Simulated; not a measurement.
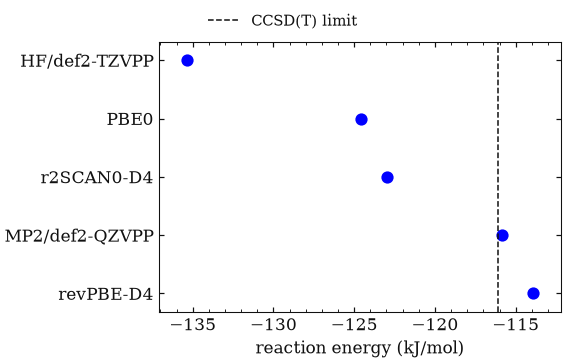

Electronic reaction energy of C₂H₅BBrCl (CB(Cl)CBr) + NH₃ (N) → CH₅BClN (CB(N)Cl) + CH₃Br (CBr) (SMILES in brackets) at several levels (functionals in def2-TZVPP unless a basis is named), isolated molecules at PBE0-D4 triple-zeta geometries, minima by their frequencies, no zero-point or thermal terms. The line is frozen-core CCSD(T) at the basis limit (MP2 extrapolated from triple and quadruple zeta, plus CCSD(T) less MP2 in a smaller set). No dispersion term is added to PBE0. The distance of MP2/def2-QZVPP to the limit includes basis error.

Which level comes closest to the line (CCSD(T) limit), and which misses most?

Answer. Closest MP2/def2-QZVPP (−115.8 kJ/mol), against −116.1 kJ/mol; farthest HF/def2-TZVPP (−135.4 kJ/mol).

What range do the values span, the line included?

Answer. From −135.4 kJ/mol (HF/def2-TZVPP) to −113.9 kJ/mol (revPBE-D4).

Note: no scalar relativity up to krypton; outer-core shells are correlated without core-valence functions, which makes the correlated values less sure; one conformer of each flexible molecule.
